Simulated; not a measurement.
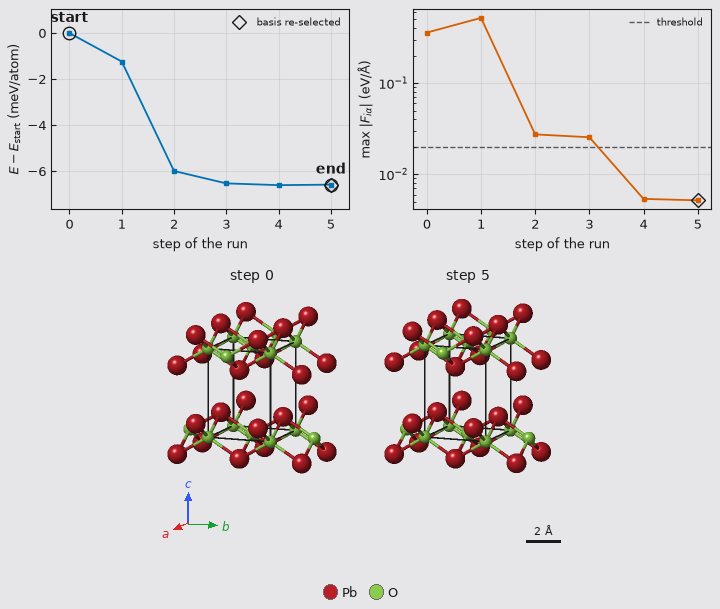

First and last geometry of a relaxation of a crystal of PbO (built on the PbO type), with the history of the run. Style: ball-and-stick. Shown: the cell of the calculation, slightly off an axis.

Method: DFT r2SCAN, scalar-relativistic, plane waves, PAW. Settings: plane-wave cutoff 500 eV; k-point mesh 6 × 6 × 4; occupations gaussian; smearing width 0.05 eV; no spin polarisation; cell relaxed at fixed volume; force threshold 0.02 eV/Å; at most 40 steps.

### Read the history and describe the run.

It converged. The energy falls by 6.6 meV per atom in 4 accepted moves (5 points after the start). Largest force component: 0.36 eV/Å at the start, 0.0052 eV/Å at the end. The pressure goes from −2.83 to −0.57 GPa. The SCF was repeated once at an unchanged geometry on a basis and grid sized afresh for the cell, which shifted the energy by less than 0.05 meV per atom at most. The largest moves relative to the cell, 0.037 Å, are those of Pb atoms. O stays in place. The drawn cell changes at constant volume: a = b 4.061 → 3.990 Å (−1.7 %), c 5.467 → 5.662 Å (+3.6 %). Among the contacts that change: O–Pb 2.352 → 2.324 Å. The space group stays P4/nmm (No. 129). Cost: 12 s on 4 threads of Arm Neoverse V2, with other jobs on the host, peak memory 0.6 GiB.

Limits of the set-up: layers or molecules are held without a dispersion correction, so their spacing is unreliable.
